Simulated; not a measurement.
# BPt2: a trial structure relaxed

Aim: relax BPt2 from this start, cadmium chloride type (R-3m, No. 166), and see where it ends.

Program: an electronic-structure code. Level of theory: DFT PBE, scalar-relativistic, plane waves, PAW. These are calculated values, not measurements.

### 1 The starting structure

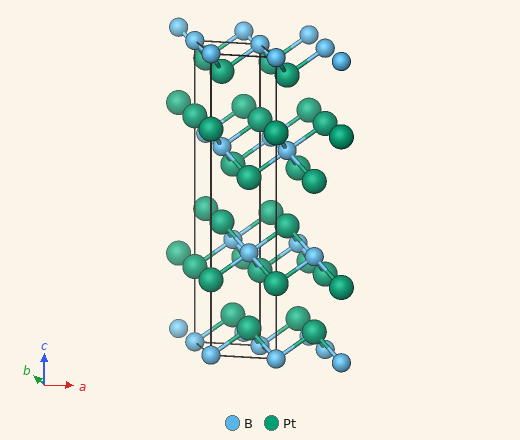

Start, viewed slightly off an axis; boron blue, platinum teal. 2×2×1 cells are drawn. Atoms on the faces are drawn again on the opposite ones. The cell drawn here is the conventional one.

As a file:

```xyz
3
Lattice="1.5526 0.8964 4.6891 -1.5526 0.8964 4.6891 0.0000 -1.7927 4.6891" Properties=species:S:1:pos:R:3 pbc="T T T"
B     0.0000    0.0000    0.0000
Pt    0.0000    0.0000   10.5505
Pt    0.0000    0.0000    3.5168
```

### 2 Quick check of gap, pressure and forces

File input.yaml:

```yaml
crystal:
  lattice:
    - [1.5525611923, 0.8963716223, 4.6891319658]
    - [-1.5525611923, 0.8963716223, 4.6891319658]
    - [0.0, -1.7927432446, 4.6891319658]
  atoms:
    - { symbol: B, position: [0.0, 0.0, 0.0] }
    - { symbol: Pt, position: [0.75, 0.75, 0.75] }
    - { symbol: Pt, position: [0.25, 0.25, 0.25] }
basis:
  ecutwfc: 420
kpoints:
  mp_grid: { grid: [6, 6, 6] }
hamiltonian:
  xc: pbe
scf:
  occupations: { method: gaussian, width: 0.1 }
  lower_state_search: "off"
output:
  forces: true
  stress: true
  eigenvalues: true
```

On the command line:

```console
> dft run input.yaml --threads 1 --pin off --max-ram 2560MiB --backend cpu --events-out ev --progress --plain --runs-dir out
```

Standard output:

```text
[... 32 lines left out ...]
SCF 1 converged in 6 iterations: F = -25202.292963 eV  dr2 = 4.39e-8
SCF converged after 6 iterations
Free energy (F): -25202.292963 eV
Harris-Foulkes:  -25202.292963 eV  (|F-HF|=2.27e-9)
Internal energy: -25202.288054 eV  (E = F + TS)
E sigma→0 (E₀):  -25202.290509 eV
Entropy (-TS):   -0.004909 eV (-1.636 meV/atom)
Fermi energy:    20.093108 eV
--- Per-component energies (eV) ---
  E_band       = -352.783422
  E_kinetic    = 1325.980098
  E_local      = -3438.078424  (includes V_loc(G=0)·N_el)
  E_nonlocal   = 412.258944
  E_hartree    = 1286.006690
  E_xc         = -556.213099
  E_vxc        = -644.527320  (∫ρ·V_xc dr)
  E_paw        = -18987.242823  (= ΣΔE_a)
  E_vpaw       = -580.432883  (= ΣTr[D̂ρ^β])
  E_aug_tail   = 0.000402  (compensation charges beyond the density's cutoff)
  E_ewald      = -5244.999841
  E_smearing   = -0.004909  (= −TS)
  E_closure    = -0.000000  (closes the sum)
  Σ components = -25202.292963   (vs F -25202.292963, Δ=0.00e0)
--- Forces (eV/Å), atoms counted from 1 ---
  atom   1  B      0.00000000     0.00000000    -0.00000000
  atom   2  Pt     0.00000000    -0.00000000     0.54796177
  atom   3  Pt     0.00000000     0.00000000    -0.54796177
  max |Σ_I F_I| component: 9.25e-18 eV/Å
--- Stress (GPa, compression-positive) ---
        9.223555       0.000000       0.000000
        0.000000       9.223555      -0.000000
        0.000000      -0.000000       0.705926
  P = ⅓ Tr σ = 6.3843 GPa (63.843 kbar)
--- Band table (eV; the first three rows and the last of 32) ---
  k-point 0: bands = ["-78.7105", "-78.6971", "-33.0677", "-32.9577", "-32.9577", "-32.9156", "-32.9156", "-32.8350", "7.8201", "12.1175", "14.2744", "14.2744", "15.6447", "15.6447", "16.4607", "17.1563", "17.1563", "17.2964", "18.6674", "18.6674", "21.3871", "25.8273", "25.8273", "29.1058"]
  k-point 1: bands = ["-78.7086", "-78.6970", "-33.0493", "-32.9815", "-32.9618", "-32.9448", "-32.9251", "-32.8475", "8.4065", "12.6935", "13.7065", "14.4855", "15.4107", "15.9557", "16.2644", "16.6218", "16.8340", "17.3179", "18.4731", "19.9812", "21.7325", "25.3074", "25.8480", "29.3848"]
  k-point 2: bands = ["-78.7041", "-78.6974", "-33.0268", "-33.0095", "-32.9966", "-32.9679", "-32.9461", "-32.8838", "9.7629", "12.8902", "13.8519", "14.7394", "14.9511", "15.2836", "16.2444", "16.6755", "17.6681", "17.9200", "18.2229", "20.1831", "23.0289", "24.6160", "25.5112", "26.0712"]
  k-point 31: bands = ["-78.7041", "-78.7035", "-32.9611", "-32.9434", "-32.9371", "-32.9371", "-32.9363", "-32.9363", "8.6079", "11.4401", "14.6548", "14.6548", "15.5965", "16.0792", "16.1354", "16.1354", "17.0723", "17.0723", "17.2263", "17.2263", "24.1959", "26.4173", "26.4173", "27.7328"]
```

Wall time 1.7 s (1 thread of Arm Neoverse V1, shared host); peak memory 0.3 GiB.

From the probe: pressure 6.4 GPa, largest force 0.55 eV/Å, gap on this mesh none (metal). Stress or forces are large, so a loose relaxation on a coarse mesh comes first.

### 3 Rough relaxation on the coarse mesh

Edit input.yaml of step 2 so:

```diff
@@ -22 +22,6 @@
   eigenvalues: true
+relax:
+  adjacent_minimum: "off"
+  f_tol: 0.04
+  max_steps: 70
+  cell: { stress_tol: 0.4 }
```

On the command line:

```console
> dft run input.yaml --threads 1 --pin off --max-ram 2560MiB --backend cpu --events-out ev --progress --plain --runs-dir out
```

Standard output:

```text
Warning: RAYON_NUM_THREADS=1 ignored (pool sized by the plan → 1); use --threads N
basis.fft_grid_basis auto: the FFT boxes are laid along the combinations [[1, 0, -1], [0, 1, -1], [0, 0, 1]] of the cell's own vectors, 3.105, 3.105 and 5.020 Å long. The dense box has 24×24×36 points. Along the cell's own vectors, as sized, it would have 36×36×36, 2.25 times as many. Of the 12 symmetry operations that the crystal satisfies within crystal.symmetry.tolerance (time reversal apart; of a slab, those that keep its plane) the dense box along the cell's own vectors carries 12, and the one as laid loses 8 of those. basis.fft_grid_basis: typed keeps the cell's own vectors: state it where this run's energies or levels are differenced outside the engine with another run's, or held beside a run that keeps those vectors.
Engine: dft, aarch64-unknown-linux-gnu
Pseudopotentials: kind: paw
Pseudopotential: B, paw, valence charge 3, recommended cutoff 420 eV (normal), B.paw
Pseudopotential: Pt, paw, valence charge 18, recommended cutoff 420 eV (normal), Pt.paw
Functional definition: PBE
  parameter kappa = 0.804
  parameter beta = 0.06672455060314922
  exchange = pbe_x(kappa = kappa, mu = beta*pi^2/3)
  correlation = pbe_c(beta = beta)
Crystal: 3 atoms, lattice volume = 39.154 Å³
Basis set: ecut = 420 eV, 765 PW (Γ), FFT grids on a1−a3, a2−a3, a3, exchange–correlation on 48×48×72 points (8 copies of the dense FFT grid, shifted against one another)
Bands: 24, of which v1, the nominal top of the filled ones, is band 20 counted from 1 (19 counted from 0)
Symmetry: 12 space group operations
Space group: R-3m (ITA 166), of the structure as read, at distance tolerance 3.4e-5 Å
k-points: 32 of 216
Non-local potential: B, projectors of the file, l = 0: 2, l = 1: 2, l = 2: 1
Non-local potential: Pt, projectors of the file, l = 0: 3, l = 1: 2, l = 2: 2, l = 3: 1
PAW form: soft (Blöchl's): semilocal exchange-correlation on the pseudo side does not see the compensation charge
PAW one-centre angular grid: B, 110 points (default); XC on 64 Gauss nodes
PAW one-centre angular grid: Pt, 590 points (default); XC on 64 Gauss nodes
Initial density: superposition of atomic densities (neutral atoms: chi_scale 0, normalization atom), corrected by the library's trained network
Initial wavefunctions: pseudopotential atomic-orbital guess
Functional: x = pbe(κ = 0.804, μ = 0.2195149727645171), c = pbe(β = 0.06672455060314922)
SCF iter   1: F=—  HF=-25202.292817 eV  |F-HF|=—  |Δ(HF+E_count)|=         —  Δρ=6.81e-3  dr2=1.30e-2  ethr=1.77e-3  ⟨swp⟩=5.5  Hψ=2965  notcnv=0
preconditioner: auto → Kerker (q_TF=auto, 2.726 Å⁻¹)  [metal: Δε(μ)=0.045 eV  Ē_g=8.795 eV  σ=0.100 eV  W_gap=0.25  n_scr=16 (ndim 8)  ℏωp=28.5 eV  f_vac=0.000  D(μ)=0.94/eV (n_scr^D=2)]
SCF iter   2: F=—  HF=-25202.293011 eV  |F-HF|=—  |Δ(HF+E_count)|=   1.93e-4  Δρ=3.56e-3  dr2=3.00e-3  ethr=3.35e-5  ⟨swp⟩=1.8  Hψ=1250  notcnv=0
SCF iter   3: F=—  HF=-25202.293018 eV  |F-HF|=—  |Δ(HF+E_count)|=   6.93e-6  Δρ=9.56e-4  dr2=4.40e-4  ethr=7.68e-6  ⟨swp⟩=2.1  Hψ=1075  notcnv=0
SCF iter   4: F=—  HF=-25202.292969 eV  |F-HF|=—  |Δ(HF+E_count)|=   4.85e-5  Δρ=2.24e-4  dr2=2.84e-5  ethr=1.13e-6  ⟨swp⟩=2.1  Hψ=1003  notcnv=0
SCF iter   5: F=—  HF=-25202.292963 eV  |F-HF|=—  |Δ(HF+E_count)|=   5.70e-6  Δρ=5.32e-5  dr2=1.39e-6  ethr=7.28e-8  ⟨swp⟩=2.2  Hψ=1044  notcnv=0
SCF iter   6: F=-25202.292963 eV  HF=-25202.292963 eV  |F-HF|=2.32e-9  |Δ(HF+E_count)|=   5.12e-8  Δρ=1.29e-5  dr2=4.39e-8  ethr=2.56e-10  ⟨swp⟩=3.9  Hψ=3267  notcnv=0
SCF 1 converged in 6 iterations: F = -25202.292963 eV  dr2 = 4.39e-8
relax step   1: F+E_penalty+E_count = -25202.29296336 eV  Δ(F+E_penalty+E_count) = +0.000e0 eV  max|allowed force component| = 5.480e-1 eV/Å  Δτ_max = 0.0000 Å  P = +6.384 GPa  Ω = 39.154 Å³  (6 SCF iters, dr2 threshold 1.00e-7 eV, accepted)
Crystal: 3 atoms, lattice volume = 39.727 Å³
Basis set: ecut = 420 eV, 789 PW (Γ), FFT grids on a1−a3, a2−a3, a3, exchange–correlation on 48×48×72 points (8 copies of the dense FFT grid, shifted against one another)
Initial density: handed on by an earlier stage of this run
Initial wavefunctions: those handed on with the density
iter 1 solved again at ethr=5.11e-5 eV; its pass at ethr=3.10e-3 eV (dr2=1.99e-2 eV) is discarded
SCF iter   1: F=—  HF=-25202.405565 eV  |F-HF|=—  |Δ(HF+E_count)|=         —  Δρ=9.87e-3  dr2=1.98e-2  ethr=5.11e-5  ⟨swp⟩=1.9  Hψ=4182  notcnv=0
preconditioner: auto → Kerker (q_TF=auto, 2.720 Å⁻¹)  [metal: Δε(μ)=0.099 eV  Ē_g=8.657 eV  σ=0.100 eV  W_gap=0.44  n_scr=14 (ndim 8)  ℏωp=28.3 eV  f_vac=0.000  D(μ)=1.14/eV (n_scr^D=2)]
SCF iter   2: F=—  HF=-25202.402469 eV  |F-HF|=—  |Δ(HF+E_count)|=   3.10e-3  Δρ=5.29e-3  dr2=4.94e-3  ethr=5.07e-5  ⟨swp⟩=1.0  Hψ=768  notcnv=0
SCF iter   3: F=—  HF=-25202.401677 eV  |F-HF|=—  |Δ(HF+E_count)|=   7.91e-4  Δρ=7.18e-4  dr2=1.24e-4  ethr=1.27e-5  ⟨swp⟩=2.1  Hψ=997  notcnv=0
SCF iter   4: F=—  HF=-25202.401679 eV  |F-HF|=—  |Δ(HF+E_count)|=   1.45e-6  Δρ=1.70e-4  dr2=5.25e-6  ethr=3.17e-7  ⟨swp⟩=2.2  Hψ=1091  notcnv=0
SCF iter   5: F=-25202.401681 eV  HF=-25202.401681 eV  |F-HF|=2.83e-9  |Δ(HF+E_count)|=   1.83e-6  Δρ=2.66e-5  dr2=3.00e-7  ethr=7.69e-10  ⟨swp⟩=3.6  Hψ=3397  notcnv=0
SCF 2 converged in 5 iterations: F = -25202.401681 eV  dr2 = 3.00e-7
relax step   2: F+E_penalty+E_count = -25202.40168059 eV  Δ(F+E_penalty+E_count) = -1.087e-1 eV  max|allowed force component| = 4.071e-1 eV/Å  Δτ_max = 0.0264 Å  P = +0.746 GPa  Ω = 39.727 Å³  energy of the carried Pulay correction = -4.322e-4 eV  (5 SCF iters, dr2 threshold 3.00e-7 eV, accepted)
Crystal: 3 atoms, lattice volume = 40.696 Å³
Basis set: ecut = 420 eV, 819 PW (Γ), FFT grids on a1−a3, a2−a3, a3, exchange–correlation on 48×48×72 points (8 copies of the dense FFT grid, shifted against one another)
iter 1 solved again at ethr=4.40e-5 eV; its pass at ethr=3.10e-3 eV (dr2=1.72e-2 eV) is discarded
SCF iter   1: F=—  HF=-25202.533023 eV  |F-HF|=—  |Δ(HF+E_count)|=         —  Δρ=1.10e-2  dr2=1.65e-2  ethr=4.40e-5  ⟨swp⟩=1.8  Hψ=4256  notcnv=0
preconditioner: auto → Kerker (q_TF=auto, 2.709 Å⁻¹)  [metal: Δε(μ)=0.044 eV  Ē_g=8.514 eV  σ=0.100 eV  W_gap=0.24  n_scr=14 (ndim 8)  ℏωp=27.9 eV  f_vac=0.000  D(μ)=1.06/eV (n_scr^D=2)]
SCF iter   2: F=—  HF=-25202.531242 eV  |F-HF|=—  |Δ(HF+E_count)|=   1.78e-3  Δρ=5.98e-3  dr2=4.99e-3  ethr=4.22e-5  ⟨swp⟩=1.0  Hψ=768  notcnv=0
SCF iter   3: F=—  HF=-25202.530907 eV  |F-HF|=—  |Δ(HF+E_count)|=   3.36e-4  Δρ=5.58e-4  dr2=6.27e-5  ethr=1.28e-5  ⟨swp⟩=2.4  Hψ=1137  notcnv=0
SCF iter   4: F=—  HF=-25202.530942 eV  |F-HF|=—  |Δ(HF+E_count)|=   3.51e-5  Δρ=1.09e-4  dr2=6.01e-6  ethr=1.61e-7  ⟨swp⟩=2.4  Hψ=1176  notcnv=0
SCF iter   5: F=—  HF=-25202.530942 eV  |F-HF|=—  |Δ(HF+E_count)|=   6.24e-7  Δρ=3.87e-5  dr2=9.25e-7  ethr=1.54e-8  ⟨swp⟩=2.4  Hψ=1123  notcnv=0
SCF iter   6: F=-25202.530942 eV  HF=-25202.530942 eV  |F-HF|=8.87e-9  |Δ(HF+E_count)|=   4.42e-8  Δρ=1.02e-5  dr2=4.36e-8  ethr=7.69e-10  ⟨swp⟩=5.0  Hψ=3058  notcnv=0
SCF 3 converged in 6 iterations: F = -25202.530942 eV  dr2 = 4.36e-8
relax step   3: F+E_penalty+E_count = -25202.53094233 eV  Δ(F+E_penalty+E_count) = -1.293e-1 eV  max|allowed force component| = 9.306e-2 eV/Å  Δτ_max = 0.0311 Å  P = -3.607 GPa  Ω = 40.696 Å³  energy of the carried Pulay correction = -1.149e-3 eV  (6 SCF iters, dr2 threshold 3.00e-7 eV, accepted)
[... 12 lines left out ...]
relax step   4: F+E_penalty+E_count = -25202.60774436 eV  Δ(F+E_penalty+E_count) = -7.680e-2 eV  max|allowed force component| = 8.217e-2 eV/Å  Δτ_max = 0.0027 Å  P = -0.267 GPa  Ω = 39.941 Å³  energy of the carried Pulay correction = -5.921e-4 eV  (6 SCF iters, dr2 threshold 3.00e-7 eV, accepted)
[... 11 lines left out ...]
relax step   5: F+E_penalty+E_count = -25202.59351060 eV  Δ(F+E_penalty+E_count) = +1.423e-2 eV  max|allowed force component| = 2.315e-1 eV/Å  Δτ_max = 0.0186 Å  P = -2.803 GPa  Ω = 40.314 Å³  energy of the carried Pulay correction = -8.684e-4 eV  (6 SCF iters, dr2 threshold 3.00e-7 eV, rejected (line search))
[... 11 lines left out ...]
relax step   6: F+E_penalty+E_count = -25202.61776061 eV  Δ(F+E_penalty+E_count) = -1.002e-2 eV  max|allowed force component| = 4.613e-3 eV/Å  Δτ_max = 0.0037 Å  P = +0.098 GPa  Ω = 39.849 Å³  energy of the carried Pulay correction = -5.230e-4 eV  (7 SCF iters, accepted)
[... 12 lines left out ...]
relax step   7: F+E_penalty+E_count = -25202.61800214 eV  Δ(F+E_penalty+E_count) = -2.415e-4 eV  max|allowed force component| = 1.131e-2 eV/Å  Δτ_max = 0.0004 Å  P = +0.028 GPa  Ω = 39.868 Å³  energy of the carried Pulay correction = -5.375e-4 eV  (6 SCF iters, dr2 threshold 3.00e-7 eV, accepted)
[... 11 lines left out ...]
relax step   8: F+E_penalty+E_count = -25202.62739083 eV  Δ(F+E_penalty+E_count) = -9.389e-3 eV  max|allowed force component| = 9.649e-3 eV/Å  Δτ_max = 0.0000 Å  P = +0.400 GPa  Ω = 39.868 Å³  stress off target by 5.75e-1 GPa  SCF on the basis re-selected at this cell (its energy is not comparable with the rows above)  (6 SCF iters)
[... 9 lines left out ...]
relax step   9: F+E_penalty+E_count = -25202.62775730 eV  Δ(F+E_penalty+E_count) = -3.665e-4 eV  max|allowed force component| = 1.827e-2 eV/Å  Δτ_max = 0.0001 Å  P = -0.072 GPa  Ω = 39.944 Å³  energy of the carried Pulay correction = -6.106e-5 eV  (4 SCF iters, dr2 threshold 3.00e-7 eV, accepted)
iter 1 solved again at ethr=5.00e-8 eV; its pass at ethr=3.10e-3 eV (dr2=1.95e-5 eV) is discarded
SCF iter   1: F=—  HF=-25202.627830 eV  |F-HF|=—  |Δ(HF+E_count)|=         —  Δρ=4.77e-5  dr2=1.27e-7  ethr=5.00e-8  ⟨swp⟩=3.8  Hψ=5083  notcnv=0
preconditioner: auto → Kerker (q_TF=auto, 2.717 Å⁻¹)  [metal: Δε(μ)=0.023 eV  Ē_g=8.686 eV  σ=0.100 eV  W_gap=0.13  n_scr=14 (ndim 8)  ℏωp=28.2 eV  f_vac=0.000  D(μ)=0.90/eV (n_scr^D=2)]
SCF iter   2: F=—  HF=-25202.627834 eV  |F-HF|=—  |Δ(HF+E_count)|=   3.70e-6  Δρ=2.52e-5  dr2=5.17e-8  ethr=3.26e-10  ⟨swp⟩=2.1  Hψ=1141  notcnv=0
SCF iter   3: F=—  HF=-25202.627834 eV  |F-HF|=—  |Δ(HF+E_count)|=   7.82e-7  Δρ=3.41e-6  dr2=4.80e-9  ethr=1.33e-10  ⟨swp⟩=2.2  Hψ=1062  notcnv=0
SCF iter   4: F=-25202.627834 eV  HF=-25202.627834 eV  |F-HF|=3.84e-9  |Δ(HF+E_count)|=  2.55e-11  Δρ=1.84e-6  dr2=4.37e-10  ethr=4.92e-12  ⟨swp⟩=4.6  Hψ=2756  notcnv=0
SCF 10 converged in 4 iterations: F = -25202.627834 eV  dr2 = 4.37e-10
relax step  10: F+E_penalty+E_count = -25202.62783442 eV  Δ(F+E_penalty+E_count) = -7.712e-5 eV  max|allowed force component| = 1.833e-2 eV/Å  Δτ_max = 0.0000 Å  P = -0.075 GPa  Ω = 39.944 Å³  stress off target by 2.16e-1 GPa  SCF on the basis re-selected at this cell (its energy is not comparable with the rows above)  (4 SCF iters)
basis re-selected at this cell: Δ(F+E_penalty+E_count) = -7.712e-5 eV, ΔP = -0.003 GPa vs the last step (what re-selecting the basis moved, of the pressure what is left beyond the Pulay correction that the steps carried, after the strain that the cell walked since its last selection, with what the two solves' SCF thresholds leave and, on support functions, any second-order correction that the steps lacked; it is no measure of the basis error at this ecutwfc). This SCF's stress stands 2.16e-1 GPa from its target on what of the cell is left free (relax.cell.stress_tol is 4.00e-1 GPa) and its largest allowed force component is 1.83e-2 eV/Å (relax.f_tol is 4.00e-2 eV/Å): within both
SCF converged after 4 iterations
Free energy (F): -25202.627834 eV
Harris-Foulkes:  -25202.627834 eV  (|F-HF|=3.84e-9)
Internal energy: -25202.623311 eV  (E = F + TS)
E sigma→0 (E₀):  -25202.625572 eV
Entropy (-TS):   -0.004524 eV (-1.508 meV/atom)
Fermi energy:    19.685637 eV
--- Per-component energies (eV) ---
  E_band       = -372.592777
  E_kinetic    = 1322.091677
  E_local      = -3540.279739  (includes V_loc(G=0)·N_el)
  E_nonlocal   = 410.457793
  E_hartree    = 1329.451131
  E_xc         = -555.745352
  E_vxc        = -643.950449  (∫ρ·V_xc dr)
  E_paw        = -18986.533760  (= ΣΔE_a)
  E_vpaw       = -579.814627  (= ΣTr[D̂ρ^β])
  E_aug_tail   = 0.000394  (compensation charges beyond the density's cutoff)
  E_ewald      = -5182.065455
  E_smearing   = -0.004524  (= −TS)
  E_closure    = 0.000000  (closes the sum)
  Σ components = -25202.627834   (vs F -25202.627834, Δ=0.00e0)
--- Forces (eV/Å), atoms counted from 1 ---
  atom   1  B     -0.00000000     0.00000000     0.00000000
  atom   2  Pt     0.00000000     0.00000000    -0.01833103
  atom   3  Pt    -0.00000000    -0.00000000     0.01833103
  max |Σ_I F_I| component: 4.63e-18 eV/Å
--- Stress (GPa, compression-positive) ---
       -0.004561       0.000000      -0.000000
        0.000000      -0.004561       0.000000
       -0.000000       0.000000      -0.216074
  P = ⅓ Tr σ = -0.0751 GPa (-0.751 kbar)
--- Band table (eV; the first three rows and the last of 32) ---
  k-point 0: bands = ["-79.3026", "-79.2710", "-33.6552", "-33.6064", "-33.6064", "-33.4755", "-33.4755", "-33.3324", "7.6884", "12.2008", "13.0150", "13.0150", "13.9306", "13.9306", "17.4691", "17.4691", "17.5775", "19.3058", "19.3058", "19.6664", "22.8203", "24.8571", "24.8571", "26.3206"]
  k-point 1: bands = ["-79.3003", "-79.2729", "-33.6334", "-33.6055", "-33.5999", "-33.4921", "-33.4864", "-33.3537", "8.2013", "12.6022", "12.7884", "13.2253", "14.0348", "14.2708", "16.9041", "17.4404", "17.4494", "17.8341", "18.7979", "21.1692", "23.1095", "23.9557", "24.6652", "26.9309"]
  k-point 2: bands = ["-79.2942", "-79.2784", "-33.5975", "-33.5806", "-33.5747", "-33.5305", "-33.5142", "-33.4119", "9.4375", "12.5726", "13.5865", "13.7184", "14.3567", "15.1945", "15.8436", "16.2448", "17.2572", "17.5212", "17.7111", "20.1262", "22.4283", "24.0148", "24.2800", "26.3961"]
  k-point 31: bands = ["-79.2877", "-79.2859", "-33.5441", "-33.5441", "-33.5388", "-33.5388", "-33.5060", "-33.4869", "9.1015", "11.8278", "13.8118", "13.8118", "15.5727", "15.5727", "16.1581", "16.2195", "16.2195", "16.3565", "16.3565", "16.4121", "25.0477", "25.5098", "25.5098", "26.6352"]
--- Relaxed structure (8 steps of the walk, 7 accepted, 2 SCFs on fresh bases) ---
  F+E_penalty+E_count = -25202.62783442 eV   max|allowed force component| = 1.833e-2 eV/Å   (the final SCF, on the basis selected at the relaxed cell)
  cell:  # Å, volume = 39.9435 Å³
    - [1.717284304633536, 0.991474555555291, 3.9099491225675216]
    - [-1.717284304633536, 0.991474555555291, 3.9099491225675216]
    - [1.3142091632105236e-33, -1.9829491111105824, 3.9099491225675216]
  atoms:
    - { symbol: B, position: [-3.2884048355577145e-19, -3.288404835557713e-19, -3.288404835557706e-19] }
    - { symbol: Pt, position: [0.7495759428037452, 0.7495759428037452, 0.7495759428037451] }
    - { symbol: Pt, position: [0.25042405719625516, 0.25042405719625516, 0.2504240571962551] }
```

It took 19 s on 1 thread of Arm Neoverse V1, shared host; peak memory 0.32 GiB.

Step by step:

| step | E - E(step 1) (eV/cell) | largest force component (eV/Å) | pressure (GPa) | volume (Å³) |
| --- | --- | --- | --- | --- |
| 1 | 0.0000 | 0.5480 | 6.38 | 39.15 |
| 2 | -0.1087 | 0.4071 | 0.75 | 39.73 |
| 3 | -0.2380 | 0.0931 | -3.61 | 40.70 |
| 4 | -0.3148 | 0.0822 | -0.27 | 39.94 |
| 5 | -0.3005 | 0.2315 | -2.80 | 40.31 |
| 6 | -0.3248 | 0.0046 | 0.10 | 39.85 |
| 7 | -0.3250 | 0.0113 | 0.03 | 39.87 |
| 8 | -0.3344 | 0.0096 | 0.40 | 39.87 |
| 9 | -0.3348 | 0.0183 | -0.07 | 39.94 |
| 10 | -0.3349 | 0.0183 | -0.08 | 39.94 |

Step 1 is the start. Steps 8, 10 each repeat the geometry before them on a plane-wave basis chosen anew, so the energy can jump there without any move. Step 5 was tried and not accepted.

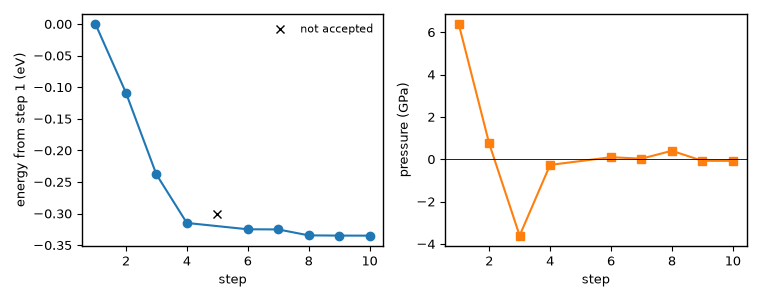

Energy and pressure along the relaxation.

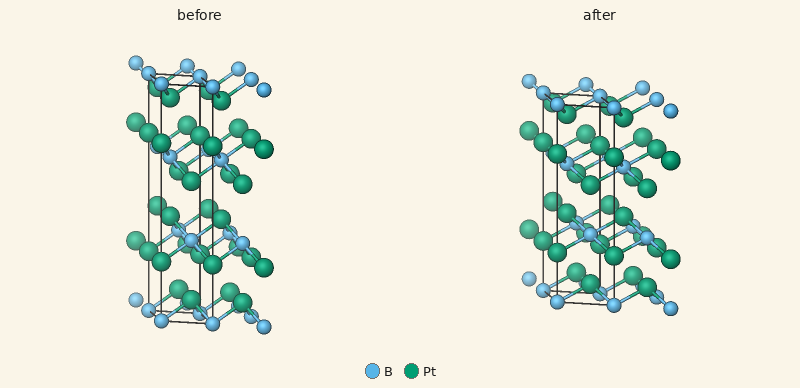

Before and after, at one scale.

Lengths and angles in the start's conventional setting:

|  | before | after | change |
| --- | --- | --- | --- |
| a (Å) | 3.105 | 3.435 | +10.6 % |
| b (Å) | 3.105 | 3.435 | +10.6 % |
| c (Å) | 14.067 | 11.730 | -16.6 % |
| volume (Å³/atom) | 13.05 | 13.31 | +2.0 % |
| shortest distance (Å) | 2.142 | 2.209 | +3.1 % |
| space group (0.01 Å) | R-3m | R-3m | same |

The run keeps the 12 symmetry operations of the start, so it could not have lowered the symmetry.

[end of part 1 of 2]
